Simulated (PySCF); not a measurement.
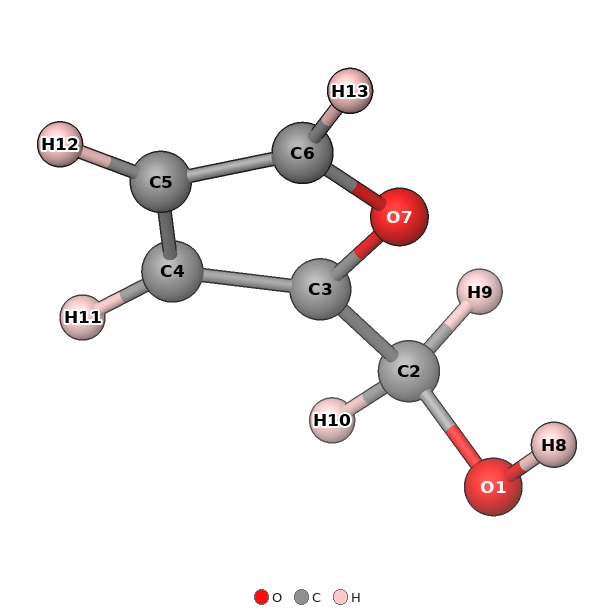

Distant atoms are faded towards the background colour. Computed geometry: PBE0-D3(BJ)/def2-SVP optimisation. No frequency run is at hand to confirm it as a minimum.

**How is the 5-membered ring C3–C4–C5–C6–O7 puckered?**

It is planar. The Cremer–Pople amplitude Q is 0.00 Å.

**Give the torsion angles round the ring, beginning with the bond from its second to its third atom.**

0°, 0°, 0°, 0°, 0°.

Cost: the PBE0-D3(BJ)/def2-SVP geometry optimisation behind this (13 atoms in its input) took 31 s on one thread (processor not recorded).
